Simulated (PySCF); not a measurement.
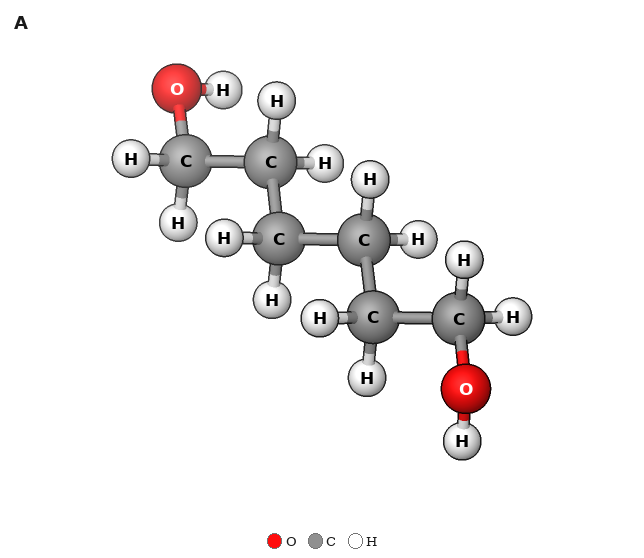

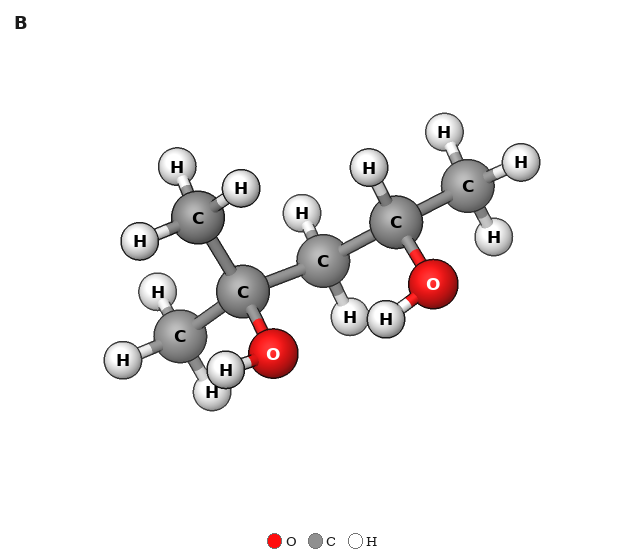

2 stationary structures of one formula. Geometries: PBE0-D3(BJ)/def2-SVP. Electronic energies: PBE0/pcSseg-1 (PySCF 2.14.0), without zero-point energy. No frequency run is at hand to confirm each as a minimum. Each is one conformer, not always the lowest.

> Are they conformers, stereoisomers or constitutional isomers?

They are constitutional isomers of C6H14O2: A `OCCCCCCO`, B `C[C@H](O)CC(C)(C)O`.

> Which structure is the most stable?

B is lowest; A lies 0.572 eV above it.

Run times: of two timed runs behind this (PBE0/pcSseg-1 NMR shielding; inputs of 22 atoms), the shorter took 38 s of wall time and the longer 48 s, on one thread (processor not recorded).
